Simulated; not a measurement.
# Single-point calculation, with input and output: LuSb

System: LuSb (2 atoms in the cell).
Method: DFT, HSE06, plane waves, PAW, no spin polarisation (unnamed code).

The structure was built on a prototype by a generator. The geometry comes from this level: r2SCAN. Figures and captions count atoms from 1; the log counts them from 0 in places.

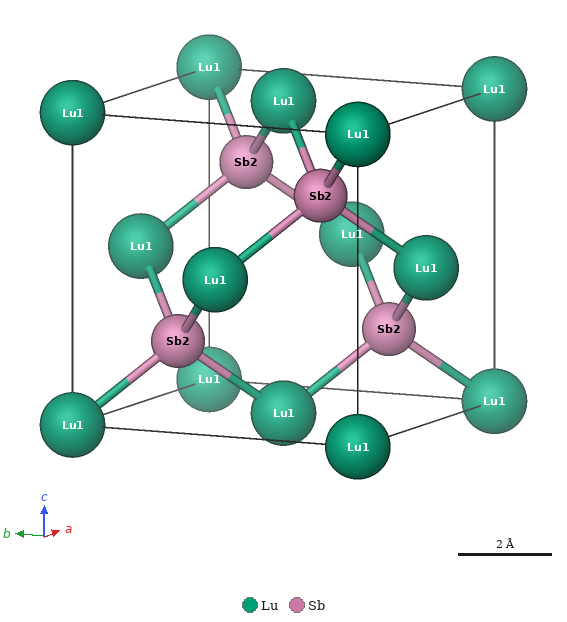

**Figure 1.** The structure (ball-and-stick view of the cell 4 times as large as that of the calculation, set on its symmetry axes, seen at an oblique angle; atoms are numbered from 1 in the order of the input).

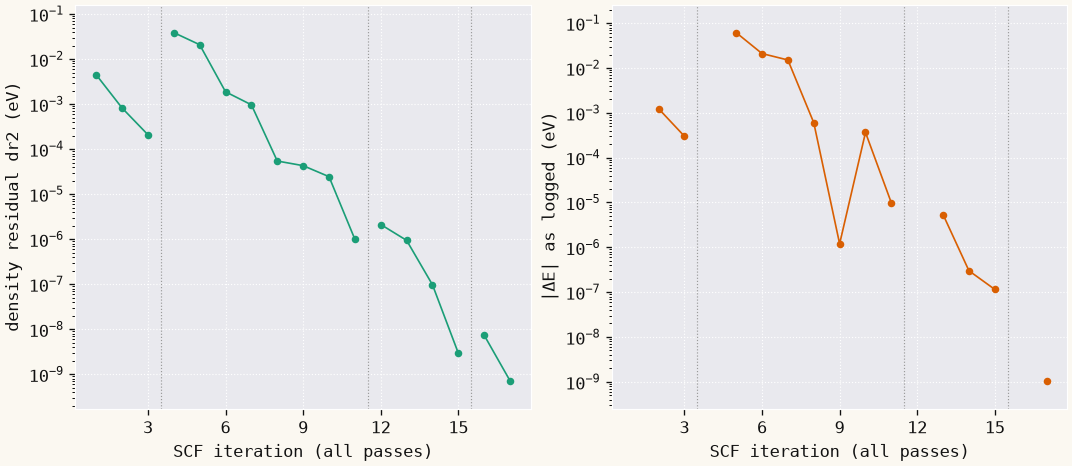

**Figure 2.** Convergence of the self-consistent field: density residual dr2 and size of the energy change against the SCF iteration. The run starts with a semilocal functional; after that each stretch between dotted lines is one SCF of the hybrid functional between two exact rebuilds of the exchange operator by the outer loop. Early passes are stopped at a loose threshold. The passes take 3, 8, 4 and 2 iterations.

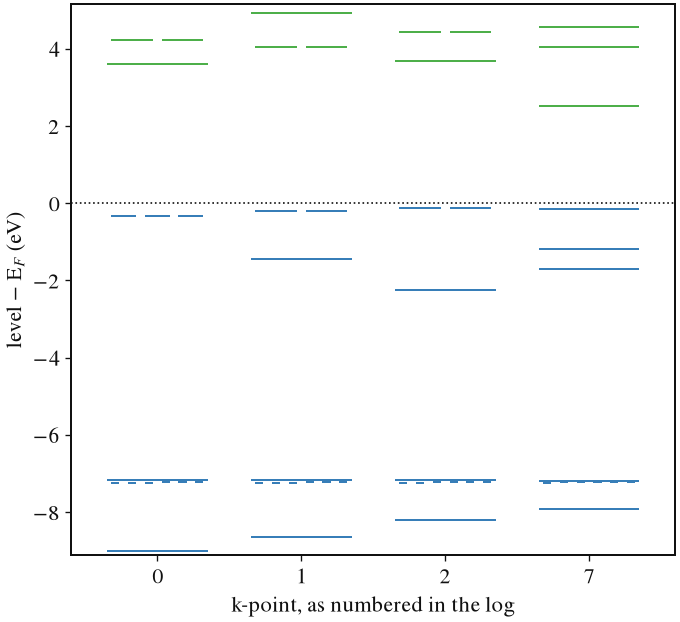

**Figure 3.** Kohn–Sham levels near the Fermi level (dotted) at the few k-points that the log prints; levels within 0.02 eV of each other stand side by side. Among these points the highest filled and lowest empty levels are 2.63 eV apart; the gap on the full mesh, 2.21 eV, has an edge at a point that isn't printed.

The input that produced these results follows, with the program's output.

## Input
```yaml
crystal:
  lattice:
    - [0.0, 3.4020389107, 3.4020389107]
    - [3.4020389107, 0.0, 3.4020389107]
    - [3.4020389107, 3.4020389107, 0.0]
  atoms:
    - { symbol: Lu, position: [0.0, 0.0, 0.0] }
    - { symbol: Sb, position: [0.25, 0.25, 0.25] }
kpoints:
  mp_grid: { grid: [4, 4, 4] }
  band_path:
    path:
      - [0.0, 0.0, 0.0]
      - [-0.5, -0.5, 0.0]
      - [-0.375, -0.375, 0.25]
      - [-0.375, 0.0, 0.375]
      - [0.0, 0.0, 0.5]
      - [-0.5, -0.25, 0.25]
      - [0.0, 0.5, 0.5]
    npoints: 1
hamiltonian:
  xc: hse06
scf:
  occupations: { method: fixed }
  n_extra_bands: 4
output:
  forces: true
  stress: true
  eigenvalues: true
```

Launched with:
```bash
dft run input.yaml --threads 4 --pin off --max-ram 5529MiB --backend cpu --events-out ev --progress --plain --runs-dir out
```

## Log
```
Warning: output.stress: scf.convergence.dr2_threshold = 1e-7 eV (the SCF's general default) is looser than the 2e-10 eV advised for a printed stress (1e-10 eV for each atom of the cell: 2). What an SCF threshold leaves in a stress goes as its square root, and in the free energy as the threshold itself, and one threshold admits the most on a small cell: of the crystals measured, under no hybrid functional and no lock of the moments, on runs that ended without the residual-converged pass, on stresses that held no estimate of that error, the worst erred by over 100 MPa in a component at 1e-7 eV an atom and by under 5 at 1e-10. Set scf.convergence.dr2_threshold to 2e-10 eV or tighter. The threshold is an SCF's pass mark: one that does not reach it within its budget of iterations ends unconverged, or closes short of it on a stop that the run arms, and scf.convergence.dr2_threshold's page says what that costs each kind of run
Warning: output.stress: scf.exx.energy_threshold = 1e-6 eV is looser than the 2e-8 eV advised for a stress under a hybrid functional (1e-8 eV for each atom of the cell: 2). Every SCF of the exchange loop can meet its threshold on dr2 while the loop round them stops early: no threshold on dr2 bounds what that leaves in the stress. Set scf.exx.energy_threshold to 2e-8 eV or tighter. The threshold is the loop's pass mark: a loop that does not reach it within its budget of cycles ends unconverged, and scf.exx.energy_threshold's page has the law
scf.n_extra_bands = 4 over 20 filled bands (N_el = 40.0): the run solves 24 bands
Engine: dft, x86_64-unknown-linux-gnu
Pseudopotentials: kind: paw
Pseudopotential: Lu, paw, valence charge 25, recommended cutoff 420 eV (normal), Lu.paw
Pseudopotential: Sb, paw, valence charge 15, recommended cutoff 420 eV (normal), Sb.paw
Functional definition: HSE06
  parameter a = 0.25
  parameter omega = 0.11/bohr
  exchange = pbe_x - a*pbe_x_sr(omega) + a*exact_x_sr(omega)
  correlation = pbe_c
davidson cushion auto → on  (no smearing: the cushion is to keep the highest requested band from converging to the state above it; pin scf.eigensolver.cushion to override)
Crystal: 2 atoms, lattice volume = 78.750 Å³
Basis set: ecut = 420 eV, 1471 PW (Γ), exchange–correlation on 72×72×72 points (8 copies of the dense FFT grid, shifted against one another)
Bands: 24, of which v1, the nominal top of the filled ones, is band 20 counted from 1 (19 counted from 0)
Symmetry: 24 space group operations
Space group: F-43m (ITA 216), of the structure as read, at distance tolerance 4.3e-5 Å
k-points: 8 of 64 (time reversal used)
Non-local potential: Lu, projectors of the file, l = 0: 3, l = 1: 2, l = 2: 2, l = 3: 3
Non-local potential: Sb, projectors of the file, l = 0: 2, l = 1: 2, l = 2: 2, l = 3: 2
PAW form: soft (Blöchl's): semilocal exchange-correlation on the pseudo side does not see the compensation charge
PAW frozen core: Lu, regenerated for the run's functional, and the local potential with it (the file was generated under x = pbe(κ = 0.804, μ = 0.2195149727645171), c = pbe(β = 0.06672455060314922))
PAW frozen core: Sb, regenerated for the run's functional, and the local potential with it (the file was generated under x = pbe(κ = 0.804, μ = 0.2195149727645171), c = pbe(β = 0.06672455060314922))
PAW one-centre angular grid: Lu, 590 points (default); XC on 96 Gauss nodes
PAW one-centre angular grid: Sb, 590 points (default); XC on 64 Gauss nodes
Initial density: superposition of atomic densities (neutral atoms: chi_scale 0, normalization atom), corrected by the library's trained network
Initial wavefunctions: pseudopotential atomic-orbital guess
Functional: x = pbe(κ = 0.804, μ = 0.2195149727645171), c = pbe(β = 0.06672455060314922), warm-up for x = pbe(κ = 0.804, μ = 0.2195149727645171) + 0.25 (exact − pbe) at short range (hse, ω = 0.20786987370883472 Å⁻¹), c = pbe(β = 0.06672455060314922); HSE06 as pw.x's `hse` composes it (authors' and Libxc's form: `xc: wpbeh`)
SCF iter   1: F=—  HF=-21217.921063 eV  |F-HF|=—  |Δ(HF+E_count)|=         —  Δρ=1.99e-3  dr2=4.49e-3  ethr=1.77e-3  ⟨swp⟩=6.6  Hψ=800  notcnv=0
preconditioner: auto → none  [insulator: Δε(μ)=1.542 eV  Ē_g=16.861 eV  n_scr=14 (ndim 8)  ℏωp=25.8 eV  f_vac=0.171]
SCF iter   2: F=—  HF=-21217.922298 eV  |F-HF|=—  |Δ(HF+E_count)|=   1.24e-3  Δρ=9.78e-4  dr2=8.22e-4  ethr=1.12e-5  ⟨swp⟩=4.8  Hψ=673  notcnv=0
SCF iter   3: F=-21217.922480 eV  HF=-21217.922599 eV  |F-HF|=1.19e-4  |Δ(HF+E_count)|=   3.01e-4  Δρ=5.31e-4  dr2=2.09e-4  ethr=2.06e-6  ⟨swp⟩=4.0  Hψ=624  notcnv=0
SCF 1 stopped early in 3 iterations: F = -21217.922480 eV  dr2 = 2.09e-4
  greatest PAW one-centre occupation: 0.998 electrons in one spin orbital (limit 2), on the Lu atom at site 0 (counted from 0), in its partial waves of l = 0
Initial density: handed on by an earlier stage of this run
Initial wavefunctions: those handed on with the density
Functional: x = pbe(κ = 0.804, μ = 0.2195149727645171) + 0.25 (exact − pbe) at short range (hse, ω = 0.20786987370883472 Å⁻¹), c = pbe(β = 0.06672455060314922); HSE06 as pw.x's `hse` composes it (authors' and Libxc's form: `xc: wpbeh`)
Exchange kernel: α = 0.2500, screened, ω = 0.2079 Å⁻¹, Wigner–Seitz truncation, v(0) = 1042.6531 eV·Å³, q-mesh 4×4×4, nearest image of the exchange supercell L = 19.24 Å, pair-density grid 18×18×18, without the augmentation charges, whose exchange is taken in its separable form by FFT convolution over the k-point mesh (sized by the pseudopotential files, 27×27×27 at the most), smooth part of the exact exchange by density-matrix convolution
Frozen-core exchange: fock
SCF iter   1: F=—  HF=-21222.377275 eV  |F-HF|=—  |Δ(HF+E_count)|=         —  Δρ=8.36e-3  dr2=3.88e-2  ethr=5.24e-6  ⟨swp⟩=7.4  Hψ=969  notcnv=0
preconditioner: auto → none  [insulator: Δε(μ)=2.243 eV  Ē_g=10.464 eV  n_scr=14 (ndim 8)  ℏωp=19.6 eV  f_vac=0.163]
SCF iter   2: F=—  HF=-21222.315691 eV  |F-HF|=—  |Δ(HF+E_count)|=   6.16e-2  Δρ=5.13e-3  dr2=2.09e-2  ethr=5.24e-6  ⟨swp⟩=5.0  Hψ=826  notcnv=0
SCF iter   3: F=—  HF=-21222.294685 eV  |F-HF|=—  |Δ(HF+E_count)|=   2.10e-2  Δρ=1.09e-3  dr2=1.88e-3  ethr=5.24e-6  ⟨swp⟩=4.2  Hψ=706  notcnv=0
SCF iter   4: F=—  HF=-21222.309809 eV  |F-HF|=—  |Δ(HF+E_count)|=   1.51e-2  Δρ=9.94e-4  dr2=9.66e-4  ethr=1.23e-6  ⟨swp⟩=4.5  Hψ=734  notcnv=0
iter 5 solved again at ethr=6.66e-8 eV; its pass at ethr=1.23e-6 eV (dr2=2.66e-5 eV) is discarded
SCF iter   5: F=—  HF=-21222.309206 eV  |F-HF|=—  |Δ(HF+E_count)|=   6.03e-4  Δρ=2.38e-4  dr2=5.45e-5  ethr=6.66e-8  ⟨swp⟩=2.4  Hψ=1067  notcnv=0
SCF iter   6: F=—  HF=-21222.309205 eV  |F-HF|=—  |Δ(HF+E_count)|=   1.20e-6  Δρ=2.17e-5  dr2=4.30e-5  ethr=6.66e-8  ⟨swp⟩=3.0  Hψ=477  notcnv=0
SCF iter   7: F=—  HF=-21222.309569 eV  |F-HF|=—  |Δ(HF+E_count)|=   3.65e-4  Δρ=1.14e-4  dr2=2.45e-5  ethr=8.50e-10  ⟨swp⟩=7.6  Hψ=982  notcnv=0  defer=1
SCF iter   8: F=-21222.309559 eV  HF=-21222.309560 eV  |F-HF|=7.76e-8  |Δ(HF+E_count)|=   9.80e-6  Δρ=1.71e-5  dr2=9.96e-7  ethr=8.50e-10  ⟨swp⟩=5.0  Hψ=777  notcnv=0
SCF 2 stopped early in 8 iterations: F = -21222.309559 eV  dr2 = 9.96e-7
hybrid outer 1: dexx = +1.672e-2 eV, tail = 3.93e-4 eV
Exchange kernel: α = 0.2500, screened, ω = 0.2079 Å⁻¹, Wigner–Seitz truncation, v(0) = 1042.6531 eV·Å³, q-mesh 4×4×4, nearest image of the exchange supercell L = 19.24 Å, pair-density grid 18×18×18, without the augmentation charges, whose exchange is taken in its separable form by FFT convolution over the k-point mesh (sized by the pseudopotential files, 27×27×27 at the most), smooth part of the exact exchange by density-matrix convolution
Frozen-core exchange: fock
SCF iter   1: F=—  HF=-21222.308645 eV  |F-HF|=—  |Δ(HF+E_count)|=         —  Δρ=4.98e-5  dr2=2.12e-6  ethr=4.91e-6  ⟨swp⟩=2.8  Hψ=430  notcnv=0
preconditioner: auto → none  [insulator: Δε(μ)=2.214 eV  Ē_g=9.949 eV  n_scr=14 (ndim 8)  ℏωp=19.6 eV  f_vac=0.164]
SCF iter   2: F=—  HF=-21222.308650 eV  |F-HF|=—  |Δ(HF+E_count)|=   5.36e-6  Δρ=3.21e-5  dr2=9.42e-7  ethr=4.25e-9  ⟨swp⟩=5.2  Hψ=788  notcnv=0
SCF iter   3: F=—  HF=-21222.308650 eV  |F-HF|=—  |Δ(HF+E_count)|=   3.00e-7  Δρ=1.23e-5  dr2=9.70e-8  ethr=2.07e-9  ⟨swp⟩=3.0  Hψ=503  notcnv=0
SCF iter   4: F=-21222.308650 eV  HF=-21222.308650 eV  |F-HF|=1.39e-9  |Δ(HF+E_count)|=   1.15e-7  Δρ=2.15e-6  dr2=2.93e-9  ethr=2.14e-10  ⟨swp⟩=4.9  Hψ=532  notcnv=0  defer=2
SCF 3 converged in 4 iterations: F = -21222.308650 eV  dr2 = 2.93e-9
  Residual-converged pass: ⟨swp⟩=4.0  Hψ=678  notcnv=0  max |occ|·‖R‖ = 1.4e-6 eV (tolerance 2.4e-6 eV)  dr2=2.97e-9  dr2_onsite=1.23e-9  max |Δocc| = 0.0e0
hybrid outer 2: dexx = +2.056e-6 eV, tail = 1.16e-7 eV, Δε = 6.19e-3 eV (about 2.48e-4 eV left of the loop's levels)
Exchange kernel: α = 0.2500, screened, ω = 0.2079 Å⁻¹, Wigner–Seitz truncation, v(0) = 1042.6531 eV·Å³, q-mesh 4×4×4, nearest image of the exchange supercell L = 19.24 Å, pair-density grid 18×18×18, without the augmentation charges, whose exchange is taken in its separable form by FFT convolution over the k-point mesh (sized by the pseudopotential files, 27×27×27 at the most), smooth part of the exact exchange by density-matrix convolution
Frozen-core exchange: fock
SCF iter   1: F=—  HF=-21222.308650 eV  |F-HF|=—  |Δ(HF+E_count)|=         —  Δρ=3.06e-6  dr2=7.34e-9  ethr=1.45e-9  ⟨swp⟩=4.2  Hψ=445  notcnv=0
preconditioner: auto → none  [insulator: Δε(μ)=2.214 eV  Ē_g=9.950 eV  n_scr=14 (ndim 8)  ℏωp=19.6 eV  f_vac=0.164]
SCF iter   2: F=-21222.308650 eV  HF=-21222.308650 eV  |F-HF|=1.02e-10  |Δ(HF+E_count)|=   1.05e-9  Δρ=1.18e-6  dr2=7.13e-10  ethr=1.75e-11  ⟨swp⟩=4.0  Hψ=646  notcnv=0
SCF 4 converged in 2 iterations: F = -21222.308650 eV  dr2 = 7.13e-10
  Residual-converged pass: ⟨swp⟩=2.6  Hψ=429  notcnv=0  max |occ|·‖R‖ = 2.4e-6 eV (tolerance 2.4e-6 eV)  dr2=7.12e-10  dr2_onsite=3.11e-10  max |Δocc| = 0.0e0
hybrid outer 3: dexx = +1.802e-9 eV, tail = 2.12e-9 eV, Δε = 1.47e-4 eV (about 3.80e-5 eV left of the loop's levels), ΔF = 1.85e-17 eV/Å (tail 2.66e-4)
the search or the solves at the SCF's close seem to have found levels that the self-consistency loop had missed (the run counts 2). By its estimate they hold under 1e-12 electrons; where the run keeps them, the occupations were computed again with them
NSCF: frozen V_eff on 7 k-points
hybrid SCF converged: 3 outer / 14 inner (+3 warm-up), last move |dexx| = 1.80e-9 eV, tail = 2.12e-9 eV
Stability not checked: this state was not tested for a lower state beside it, because the functional holds exact exchange (a hybrid, or Hartree-Fock), whose exchange loop this test does not read (fock_operator; see scf.lower_state_search)
Free energy (F): -21222.308650 eV
Frozen-core exchange: fock
Harris-Foulkes:  -21222.308650 eV  (|F-HF|=1.02e-10)
Internal energy: -21222.308650 eV  (E = F + TS)
E sigma→0 (E₀):  -21222.308650 eV
Fermi energy:    6.254351 eV
--- Per-component energies (eV) ---
  E_band       = -444.539762
  E_kinetic    = 619.867118
  E_local      = -10009.309086  (includes V_loc(G=0)·N_el)
  E_nonlocal   = 928.555471
  E_hartree    = 4298.221745
  E_xc         = -283.351224
  E_vxc        = -279.827311  (∫ρ·V_xc dr)
  E_exx        = -146.883754  (= α·E_x^exact, valence–valence)
  E_paw        = -11870.880230  (= ΣΔE_a)
  E_vpaw       = -6.500032  (= ΣTr[D̂ρ^β])
  E_aug_tail   = 0.000035  (compensation charges beyond the density's cutoff)
  E_ewald      = -4760.235488
  E_core_change = 1.706762  (= ΣΔE_core)
  E_smearing   = -0.000000  (= −TS)
  E_closure    = -0.000000  (closes the sum)
  Σ components = -21222.308650   (vs F -21222.308650, Δ=0.00e0)
--- Forces (eV/Å), atoms counted from 1 ---
  atom   1  Lu     0.00000000    -0.00000000    -0.00000000
  atom   2  Sb    -0.00000000     0.00000000     0.00000000
  max |Σ_I F_I| component: 6.48e-17 eV/Å
--- Stress (GPa, compression-positive) ---
        0.665822      -0.000000      -0.000000
       -0.000000       0.665822       0.000000
       -0.000000       0.000000       0.665822
  P = ⅓ Tr σ = 0.6658 GPa (6.658 kbar)
--- Band table (eV; the first three rows and the last of 8) ---
  k-point 0: bands = ["-52.4706", "-22.4602", "-22.4602", "-22.4602", "-22.3657", "-22.3657", "-21.7099", "-21.7099", "-21.7099", "-2.7541", "-0.9861", "-0.9861", "-0.9861", "-0.9736", "-0.9736", "-0.9736", "-0.9235", "5.9134", "5.9134", "5.9134", "9.8522", "10.4687", "10.4687", "13.8726"]
  k-point 1: bands = ["-52.4705", "-22.4526", "-22.4526", "-22.4272", "-22.3660", "-22.3660", "-21.7598", "-21.7204", "-21.7204", "-2.3849", "-0.9846", "-0.9846", "-0.9845", "-0.9762", "-0.9762", "-0.9735", "-0.9217", "4.8095", "6.0391", "6.0391", "10.2899", "10.2899", "11.1685", "11.8000"]
  k-point 2: bands = ["-52.4703", "-22.4448", "-22.4448", "-22.3885", "-22.3661", "-22.3661", "-21.8154", "-21.7310", "-21.7310", "-1.9523", "-0.9841", "-0.9841", "-0.9791", "-0.9775", "-0.9775", "-0.9734", "-0.9271", "4.0089", "6.1306", "6.1306", "9.9365", "10.6862", "10.6862", "11.9265"]
  k-point 7: bands = ["-52.4702", "-22.4308", "-22.4274", "-22.3836", "-22.3678", "-22.3675", "-21.8127", "-21.7584", "-21.7550", "-1.6607", "-0.9845", "-0.9821", "-0.9806", "-0.9788", "-0.9779", "-0.9740", "-0.9329", "4.5416", "5.0534", "6.1043", "8.7644", "10.2890", "10.8200", "11.4544"]
```

## File bands.tsv
```
# k_distance	band_0	band_1	band_2	band_3	band_4	band_5	band_6	band_7	band_8	band_9	band_10	band_11	band_12	band_13	band_14	band_15	band_16	band_17	band_18	band_19	band_20	band_21	band_22	band_23
# fermi_ev = 6.254351
# lock_threshold_ev = 1e-6
# [0, 0, 0] at k_distance = 0.000000
# [-0.5, -0.5, 0] at k_distance = 0.923444
# [-0.375, -0.375, 0.25] at k_distance = 1.249931
# [-0.375, 0, 0.375] at k_distance = 1.815423
# [0, 0, 0.5] at k_distance = 2.380914
# [-0.5, -0.25, 0.25] at k_distance = 3.033888
# [0, 0.5, 0.5] at k_distance = 4.066330
# levels_relative_to = fermi_ev
# free_energy_ev = -21222.308650
# largest_residual_norms_ev = 1.323e-4 1.869e-4 2.707e-4 2.697e-4 1.221e-4 1.825e-4 4.332e-4 7.331e-4 7.311e-4 1.331e-3 3.400e-3 2.581e-3 5.473e-3 2.280e-3 2.419e-3 3.705e-3 3.646e-3 2.311e-3 2.888e-3 2.900e-3 3.761e-3 3.335e-3 1.642e-3 4.527e-3
0.000000	-58.724936	-28.714545	-28.714545	-28.714545	-28.620083	-28.620083	-27.964208	-27.964208	-27.964208	-9.008469	-7.240472	-7.240472	-7.240472	-7.227942	-7.227942	-7.227942	-7.177822	-0.340925	-0.340925	-0.340925	3.597837	4.214363	4.214363	7.618259
0.923444	-58.724570	-28.680853	-28.680853	-28.639013	-28.629964	-28.619183	-28.062881	-28.012552	-28.012552	-7.915759	-7.236177	-7.236177	-7.233249	-7.233246	-7.232660	-7.232660	-7.185542	-2.377147	0.000000	0.000000	2.214140	3.294624	5.049240	5.049240
1.249931	-58.724575	-28.686323	-28.682326	-28.638921	-28.624380	-28.619919	-28.066374	-28.014347	-28.003938	-7.941555	-7.238400	-7.236520	-7.235207	-7.232868	-7.231285	-7.229515	-7.186125	-1.971932	-0.907105	-0.008482	2.540057	3.948168	4.387770	5.583323
1.815423	-58.724575	-28.686323	-28.682326	-28.638921	-28.624380	-28.619919	-28.066374	-28.014347	-28.003938	-7.941555	-7.238400	-7.236520	-7.235207	-7.232868	-7.231285	-7.229515	-7.186125	-1.971932	-0.907105	-0.008482	2.540057	3.948168	4.387770	5.583323
2.380914	-58.724660	-28.699118	-28.699118	-28.642863	-28.620430	-28.620430	-28.069767	-27.985376	-27.985376	-8.206680	-7.238434	-7.238434	-7.233463	-7.231863	-7.231863	-7.227730	-7.181402	-2.245475	-0.123706	-0.123706	3.682099	4.431813	4.431813	5.672179
3.033888	-58.724569	-28.685135	-28.681710	-28.637938	-28.622109	-28.621859	-28.067082	-28.012730	-28.009311	-7.915083	-7.238874	-7.236425	-7.234997	-7.233156	-7.232264	-7.228390	-7.187211	-1.712745	-1.200901	-0.150084	2.510090	4.034680	4.565683	5.199999
4.066330	-58.724570	-28.680853	-28.680853	-28.639013	-28.629964	-28.619183	-28.062881	-28.012552	-28.012552	-7.915759	-7.236177	-7.236177	-7.233249	-7.233246	-7.232660	-7.232660	-7.185542	-2.377147	0.000000	0.000000	2.214140	3.294624	5.049240	5.049240
```

## Results in brief

| quantity | value |
| --- | --- |
| outcome | converged |
| space group (tolerance 0.01 Å) | F-43m (216) |
| electrons treated | 40 |
| free energy | −21222.3086 eV |
| Fermi energy | 6.254 eV |
| gap on the k-point mesh | 2.21 eV |
| pressure | 0.67 GPa |
| largest force (length of the vector) | under 0.001 eV/Å |
| hardware | 4 threads of Intel Xeon (Sapphire Rapids), 64 GiB of memory available, shared host |
| wall time | 22 s (CPU time 75 s) |
| peak memory | 1.1 GiB |

## Notes

Warnings of the run: the exchange loop's threshold is looser than advised for the stress; the SCF threshold is looser than advised for the printed stress.
